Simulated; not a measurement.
**Geometry relaxation, with input and output: Ge (part 1 of 2)**

System: Ge (slab, 4 atoms in the cell).
Method: DFT PBE+D3(BJ), scalar-relativistic, plane waves, PAW, PAW set soft_1, no spin polarisation.

The input holds or restrains some coordinates. Forces given for the steps count only the free coordinates.

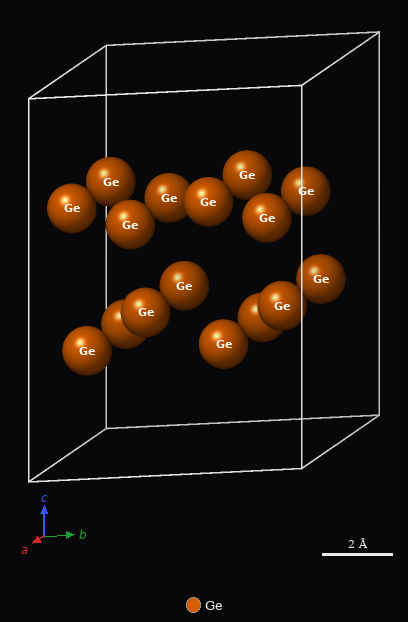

The starting structure (spheres-only view of the 2 × 2 repeat of the cell, with the vacuum cut short, seen slightly off an axis). An atom can appear more than once, as a periodic image.

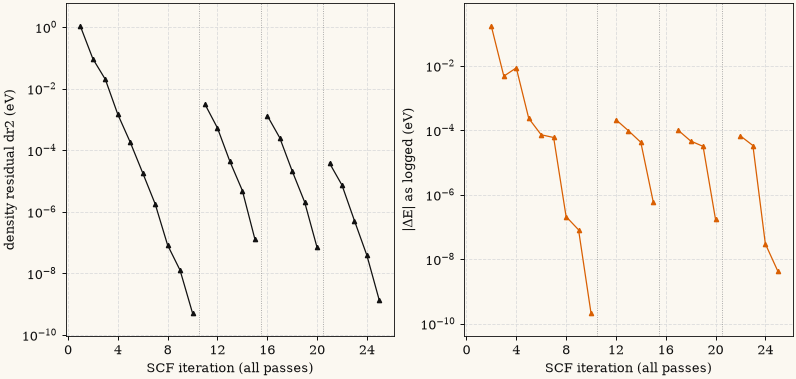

Convergence of the self-consistent field: density residual dr2 and size of the energy change against the SCF iteration. The dotted lines part the SCF passes of the relaxation: geometry steps, rejected trials and re-solves on a re-selected basis. The passes take 10, 5, 5 and 5 iterations.

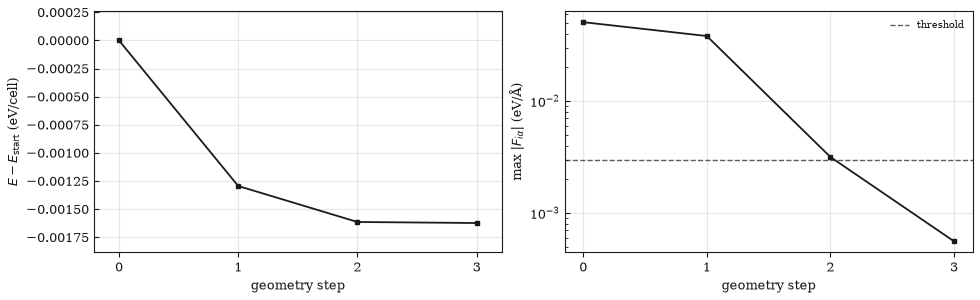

Progress of the restrained relaxation, step by step (the first geometry is step 0 here and step 1 in the log).

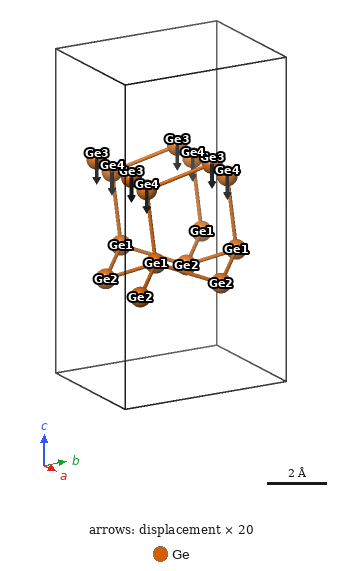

The starting structure with the displacements as black arrows, magnified 20 times (ball-and-stick view of the 2 × 2 repeat of the cell, with the vacuum cut short, seen slightly off an axis). Over 3 geometry steps the energy falls by 1.6 meV per cell of the calculation. Largest force component: 0.051 eV/Å at the start, 0.00056 eV/Å at the end. The largest move is that of Ge3, 0.044 Å. The lattice vectors keep their values. Among the contacts that change: Ge1–Ge4 2.622 → 2.583 Å. (Atoms are counted from 1 in the order of the input.)

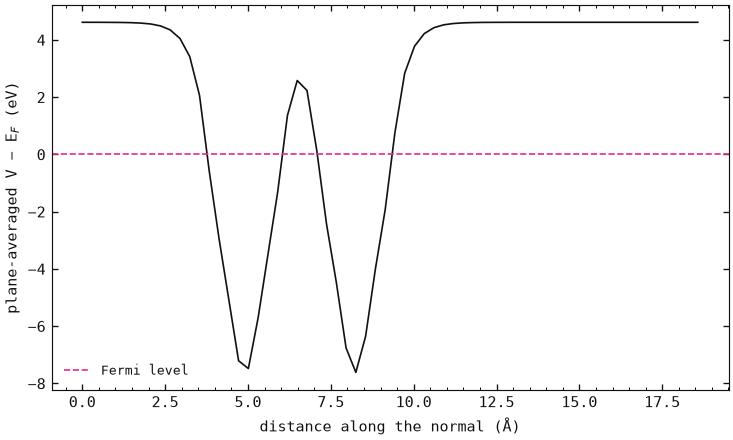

Plane average of the electrostatic potential energy of an electron across the cell, from the Fermi level. The vacuum level lies 4.62 eV above the Fermi level.

The input that produced these results follows, with the program's output.

Input:
```yaml
crystal:
  lattice:
    - [4.022689546, 0.0, 0.0]
    - [-2.011344773, 3.4837513384, 0.0]
    - [0.0, 0.0, 18.8685220369]
  atoms:
    - { symbol: Ge, position: [0.3333333333, 0.6666666667, 0.2805815469] }
    - { symbol: Ge, position: [0.6666666667, 0.3333333333, 0.2384924474] }
    - { symbol: Ge, position: [0.6666666667, 1.2222222222, 0.4595954053] }
    - { symbol: Ge, position: [0.3333333333, 1.5555555556, 0.4174882534] }
basis:
  ecutwfc: 420
kpoints:
  mp_grid: { grid: [9, 9, 1] }
hamiltonian:
  xc: pbe
  pseudopotentials: { kind: paw, paw: { folder: soft_1 } }
  dispersion: d3bj
scf:
  occupations: { method: gaussian, width: 0.1 }
output:
  forces: true
  eigenvalues: true
relax:
  adjacent_minimum: "off"
  f_tol: 0.003
  max_steps: 20
  constraints: [{ site: 1 }, { sites: [0, 2, 3], fix: xy }]
efield:
  axis: 3
  dipole_correction: true
  ramp_width: 0.04
```

Launched with:
```bash
dft run input.yaml --threads 1 --pin off --max-ram 3072MiB --backend cpu --events-out ev --progress --plain --runs-dir out
```

Output:
```
Engine: dft, aarch64-unknown-linux-gnu
Pseudopotentials: kind: paw
Pseudopotential: Ge, paw, valence charge 14, recommended cutoff 420 eV (normal), [file]
Functional definition: PBE
  parameter kappa = 0.804
  parameter beta = 0.06672455060314922
  exchange = pbe_x(kappa = kappa, mu = beta*pi^2/3)
  correlation = pbe_c(beta = beta)
Crystal: 4 atoms, lattice volume = 264.424 Å³
Basis set: ecut = 420 eV, 5223 PW (Γ), exchange–correlation on 54×54×256 points (8 copies of the dense FFT grid, shifted against one another)
Bands: 34, of which v1, the nominal top of the filled ones, is band 28 counted from 1 (27 counted from 0)
Symmetry: 1 space group operations
Space group: P1 (ITA 1), of the structure as read, at distance tolerance 6.4e-5 Å
k-points: 41 of 81 (time reversal used)
Non-local potential: Ge, projectors of the file, l = 0: 2, l = 1: 2, l = 2: 3, l = 3: 1
PAW form: soft (Blöchl's): semilocal exchange-correlation on the pseudo side does not see the compensation charge
PAW one-centre angular grid: Ge, 590 points (default); XC on 64 Gauss nodes
Initial density: superposition of atomic densities (neutral atoms: chi_scale 0, normalization atom)
Initial wavefunctions: pseudopotential atomic-orbital guess
Functional: x = pbe(κ = 0.804, μ = 0.2195149727645171), c = pbe(β = 0.06672455060314922)
iter 1 solved again at ethr=1.87e-3 eV; its pass at ethr=3.10e-3 eV (dr2=1.05e0 eV) is discarded
SCF iter   1: F=—  HF=-17179.308434 eV  |F-HF|=—  |Δ(HF+E_count)|=         —  Δρ=1.83e-2  dr2=1.06e0  ethr=1.87e-3  p=-0.000 e·Å  D=-5.40e-7 V/Å  ΔV_dip=0.00 eV  dr2_dipole=3.11e-7  V_vac-E_F(+/−)=5.83/5.83 eV  ⟨swp⟩=1.0  Hψ=7699  notcnv=0
efield: sawtooth ramp at fractional position 0.8290 (placed from the atoms, in the widest stretch of the axis that holds none; the zero of the levels goes with the place), width 0.0400; the density the first Hamiltonian is built on has a dipole p = -0.000 e·Å; the dipole correction subtracts the counter field D = -5.40e-7 V/Å, which shifts the + side's vacuum level by +0.00 eV against the − side's; the planar-averaged density in the ramp window peaks in size at 3.6e-7 e/Å³
preconditioner: auto → LDOS  [metal: Δε(μ)=0.063 eV  Ē_g=21.990 eV  σ=0.100 eV  W_gap=0.32  n_scr=54 (ndim 8)  ℏωp=17.1 eV  f_vac=0.585  D(μ)=1.96/eV (n_scr^D=6)  β→1.0]
SCF iter   2: F=—  HF=-17179.140285 eV  |F-HF|=—  |Δ(HF+E_count)|=   1.68e-1  Δρ=4.40e-3  dr2=9.35e-2  ethr=1.87e-3  p=-0.000 e·Å  D=-3.88e-5 V/Å  ΔV_dip=0.00 eV  dr2_dipole=2.59e-6  V_vac-E_F(+/−)=4.91/4.91 eV  ⟨swp⟩=3.8  Hψ=2308  notcnv=0  defer=4
SCF iter   3: F=—  HF=-17179.135489 eV  |F-HF|=—  |Δ(HF+E_count)|=   4.80e-3  Δρ=2.11e-3  dr2=2.01e-2  ethr=1.67e-4  p=-0.000 e·Å  D=-1.34e-5 V/Å  ΔV_dip=0.00 eV  dr2_dipole=1.79e-6  V_vac-E_F(+/−)=4.77/4.77 eV  ⟨swp⟩=2.6  Hψ=3095  notcnv=0  defer=52
SCF iter   4: F=—  HF=-17179.126799 eV  |F-HF|=—  |Δ(HF+E_count)|=   8.69e-3  Δρ=4.74e-4  dr2=1.47e-3  ethr=3.58e-5  p=-0.000 e·Å  D=-1.88e-5 V/Å  ΔV_dip=0.00 eV  dr2_dipole=5.90e-8  V_vac-E_F(+/−)=4.72/4.72 eV  ⟨swp⟩=2.0  Hψ=2524  notcnv=0  defer=53
SCF iter   5: F=—  HF=-17179.126563 eV  |F-HF|=—  |Δ(HF+E_count)|=   2.36e-4  Δρ=2.46e-4  dr2=1.82e-4  ethr=2.63e-6  p=-0.000 e·Å  D=-2.07e-5 V/Å  ΔV_dip=0.00 eV  dr2_dipole=2.48e-9  V_vac-E_F(+/−)=4.67/4.67 eV  ⟨swp⟩=2.0  Hψ=2491  notcnv=0  defer=53
SCF iter   6: F=—  HF=-17179.126490 eV  |F-HF|=—  |Δ(HF+E_count)|=   7.30e-5  Δρ=6.31e-5  dr2=1.84e-5  ethr=3.25e-7  p=-0.000 e·Å  D=-2.26e-5 V/Å  ΔV_dip=0.00 eV  dr2_dipole=8.36e-10  V_vac-E_F(+/−)=4.66/4.65 eV  ⟨swp⟩=2.0  Hψ=2525  notcnv=0  defer=53
SCF iter   7: F=—  HF=-17179.126430 eV  |F-HF|=—  |Δ(HF+E_count)|=   6.01e-5  Δρ=2.03e-5  dr2=1.81e-6  ethr=3.28e-8  p=-0.000 e·Å  D=-2.24e-5 V/Å  ΔV_dip=0.00 eV  dr2_dipole=1.02e-9  V_vac-E_F(+/−)=4.65/4.65 eV  ⟨swp⟩=2.0  Hψ=1670  notcnv=0  defer=53
iter 8 did not close the SCF: its close was put off until two iterations running show no level that it waits for move by more than its bar (scf_convergence_deferred on its scf_iter line)
SCF iter   8: F=-17179.126430 eV  HF=-17179.126430 eV  |F-HF|=3.78e-8  |Δ(HF+E_count)|=   2.11e-7  Δρ=5.27e-6  dr2=8.31e-8  ethr=4.02e-10  p=-0.000 e·Å  D=-2.06e-5 V/Å  ΔV_dip=0.00 eV  dr2_dipole=2.71e-12  V_vac-E_F(+/−)=4.65/4.64 eV  ⟨swp⟩=12.4  Hψ=6910  notcnv=0
iter 9 did not close the SCF: its close was put off until two iterations running show no level that it waits for move by more than its bar (scf_convergence_deferred on its scf_iter line)
SCF iter   9: F=-17179.126430 eV  HF=-17179.126430 eV  |F-HF|=7.90e-9  |Δ(HF+E_count)|=   8.23e-8  Δρ=1.92e-6  dr2=1.27e-8  ethr=1.48e-10  p=-0.000 e·Å  D=-2.02e-5 V/Å  ΔV_dip=0.00 eV  dr2_dipole=3.92e-12  V_vac-E_F(+/−)=4.65/4.64 eV  ⟨swp⟩=3.5  Hψ=4718  notcnv=0
SCF iter  10: F=-17179.126430 eV  HF=-17179.126430 eV  |F-HF|=5.02e-9  |Δ(HF+E_count)|=  2.15e-10  Δρ=5.64e-7  dr2=5.16e-10  ethr=2.27e-11  p=-0.000 e·Å  D=-2.01e-5 V/Å  ΔV_dip=0.00 eV  dr2_dipole=1.31e-12  V_vac-E_F(+/−)=4.64/4.64 eV  ⟨swp⟩=2.1  Hψ=4413  notcnv=0
SCF 1 converged in 10 iterations: F = -17179.126430 eV  dr2 = 5.16e-10
  greatest PAW one-centre occupation: 0.998 electrons in one spin orbital (limit 2), on the Ge atom at site 2 (counted from 0), in its partial waves of l = 2
relax step   1: F+E_penalty+E_count = -17179.12643045 eV  Δ(F+E_penalty+E_count) = +0.000e0 eV  max|allowed force component| = 5.073e-2 eV/Å  Δτ_max = 0.0000 Å  (10 SCF iters, dr2 threshold 2.25e-7 eV, accepted)
Initial density: handed on by an earlier stage of this run
Initial wavefunctions: those handed on with the density
iter 1 solved again at ethr=5.57e-6 eV; its pass at ethr=3.10e-3 eV (dr2=3.12e-3 eV) is discarded
SCF iter   1: F=—  HF=-17179.128080 eV  |F-HF|=—  |Δ(HF+E_count)|=         —  Δρ=1.03e-3  dr2=3.13e-3  ethr=5.57e-6  p=-0.000 e·Å  D=-1.99e-5 V/Å  ΔV_dip=0.00 eV  dr2_dipole=4.66e-4  V_vac-E_F(+/−)=4.63/4.63 eV  ⟨swp⟩=2.0  Hψ=4215  notcnv=0  defer=52
efield: sawtooth ramp at fractional position 0.8290 (handed on by an earlier solve), width 0.0400; the density the first Hamiltonian is built on has a dipole p = -0.000 e·Å; the dipole correction subtracts the counter field D = -1.99e-5 V/Å, which shifts the + side's vacuum level by +0.00 eV against the − side's; the planar-averaged density in the ramp window peaks in size at 5.8e-7 e/Å³
preconditioner: auto → LDOS  [metal: Δε(μ)=0.059 eV  Ē_g=21.992 eV  σ=0.100 eV  W_gap=0.32  n_scr=54 (ndim 8)  ℏωp=17.1 eV  f_vac=0.601  D(μ)=2.09/eV (n_scr^D=6)  β→1.0]
SCF iter   2: F=—  HF=-17179.127865 eV  |F-HF|=—  |Δ(HF+E_count)|=   2.15e-4  Δρ=3.70e-4  dr2=5.33e-4  ethr=5.57e-6  p=0.001 e·Å  D=4.78e-4 V/Å  ΔV_dip=-0.01 eV  dr2_dipole=3.97e-5  V_vac-E_F(+/−)=4.62/4.63 eV  ⟨swp⟩=2.9  Hψ=2490  notcnv=0  defer=52
SCF iter   3: F=—  HF=-17179.127767 eV  |F-HF|=—  |Δ(HF+E_count)|=   9.80e-5  Δρ=7.53e-5  dr2=4.36e-5  ethr=9.52e-7  p=0.000 e·Å  D=9.07e-5 V/Å  ΔV_dip=-0.00 eV  dr2_dipole=2.32e-6  V_vac-E_F(+/−)=4.63/4.63 eV  ⟨swp⟩=2.3  Hψ=2451  notcnv=0  defer=52
SCF iter   4: F=—  HF=-17179.127724 eV  |F-HF|=—  |Δ(HF+E_count)|=   4.26e-5  Δρ=2.30e-5  dr2=4.94e-6  ethr=7.78e-8  p=0.000 e·Å  D=6.89e-5 V/Å  ΔV_dip=-0.00 eV  dr2_dipole=1.12e-6  V_vac-E_F(+/−)=4.63/4.63 eV  ⟨swp⟩=2.2  Hψ=2436  notcnv=0  defer=52
SCF iter   5: F=-17179.127724 eV  HF=-17179.127724 eV  |F-HF|=4.75e-8  |Δ(HF+E_count)|=   5.97e-7  Δρ=8.04e-6  dr2=1.34e-7  ethr=2.87e-10  p=0.000 e·Å  D=6.37e-5 V/Å  ΔV_dip=-0.00 eV  dr2_dipole=1.25e-10  V_vac-E_F(+/−)=4.63/4.63 eV  ⟨swp⟩=10.4  Hψ=7093  notcnv=0
SCF 2 converged in 5 iterations: F = -17179.127724 eV  dr2 = 1.34e-7
  greatest PAW one-centre occupation: 0.998 electrons in one spin orbital (limit 2), on the Ge atom at site 1 (counted from 0), in its partial waves of l = 2
relax step   2: F+E_penalty+E_count = -17179.12772363 eV  Δ(F+E_penalty+E_count) = -1.293e-3 eV  max|allowed force component| = 3.814e-2 eV/Å  Δτ_max = 0.0309 Å  (5 SCF iters, dr2 threshold 1.61e-7 eV, accepted)
```

Time and hardware: a run of the PBE+D3(BJ) relaxation behind this (4 atoms in its input) needed 2.2 min on one thread of Arm Neoverse V2, with a peak memory of 0.57 GiB. The host was shared with other jobs. The program was a development build.
